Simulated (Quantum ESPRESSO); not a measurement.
# Band structure of BiSI

A single layer of BiSI with a hexagonal cell, 3.8 Å from its lowest to its highest nuclei, a = 4.086 Å in the plane. The bands below were computed with PBE and spin–orbit coupling in Quantum ESPRESSO (a plane-wave cutoff of 1034 eV). Dots are the computed points. Zero is the top of the valence band.

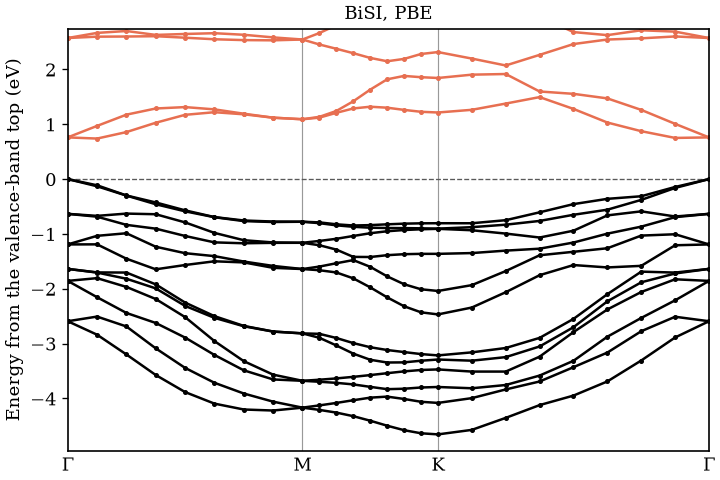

On the lines shown, the highest filled state is at Γ, the lowest empty one between Γ and M (about 13 % of the way from Γ). That makes an indirect gap of 0.74 eV. Vertical transitions start at 0.76 eV, at Γ. Another minimum, between Γ and K (about 13 % of the way from Γ), lies only 12 meV higher. Gaps from PBE tend to fall short of measured ones, often by a third or more.

Measured cost of this study's runs, whether or not they are used above (Quantum ESPRESSO's pw.x, PBE, spin-orbit, BiSI, 3 atoms, cutoff 76 Ry), all on 4 MPI ranks of Arm Neoverse V1, shared host:

| run | k-mesh | wall time |
| --- | --- | --- |
| SCF | 9×9×1 | 2.8 min |
| bands at fixed density | – | 1.7 min |

Each time is that of one step. Some steps read the files of earlier runs, which need not all be listed here.

[This study's Quantum ESPRESSO runs used version 7.5.]
